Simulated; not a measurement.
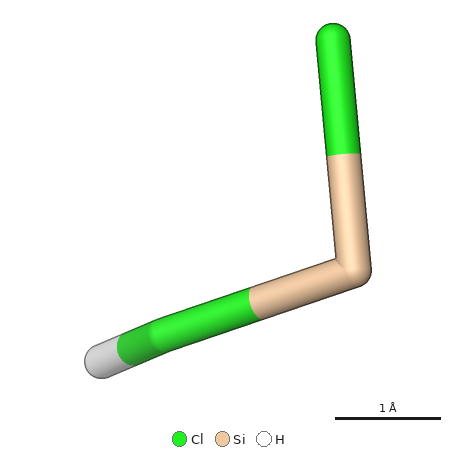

The structure as it stands in the input.

The calculation was set up as follows.

```yaml
crystal:
  periodic: [false, false, false]
  atoms:
    - {symbol: Cl, position_ang: [-1.642497, 0.271667, 0.893057]}
    - {symbol: Si, position_ang: [0.279218, -0.666773, 0.305802]}
    - {symbol: Cl, position_ang: [0.269300, -0.190473, -1.860200]}
    - {symbol: H, position_ang: [0.521142, 0.688068, -2.826452]}
basis:
  gaussian: {orbitals: def2-SVPD}
total_charge: -1
hamiltonian: {xc: pbe, dispersion: d4}
relax: {f_tol: 0.03, max_steps: 250}
```

It was started with:

```sh
dft run in.yaml --threads 2 --pin off --events-out ev --progress --plain --max-ram 4352MiB
```

What the program printed (its end):

```
mean field -32915.48263459 eV, -1209.6216759059 hartree, gradient 1.6e-5 eV, S^2 0.000000; 2 other end points of the search recorded, 0 dependent functions left out
the calculation of the forces begins
reference -32915.48267354 eV, -1209.6216773371 hartree; 25, 25 occupied and 61, 61 virtual orbitals, 844 factors
Total energy: -32915.61558765 eV, -1209.6265618406 hartree
Atom 0 at    -1.698670     0.203209     1.057638 Å, force    -0.011035     0.002473     0.006348 eV/Å
Atom 1 at     0.256433    -0.667237     0.421997 Å, force     0.010050    -0.002174    -0.006415 eV/Å
Atom 2 at     0.124351    -0.495313    -1.705457 Å, force    -0.001557     0.000801     0.001104 eV/Å
Atom 3 at     0.745049     1.061830    -3.261971 Å, force     0.002541    -0.001100    -0.001037 eV/Å
Dipole moment:    -0.371331    -0.570308     1.027255 e Å
```

Run time: the run behind this (4 atoms in its input) needed 12 s (wall time) on 2 threads of Arm Neoverse V1. The host was shared with other jobs. The program was a development build.
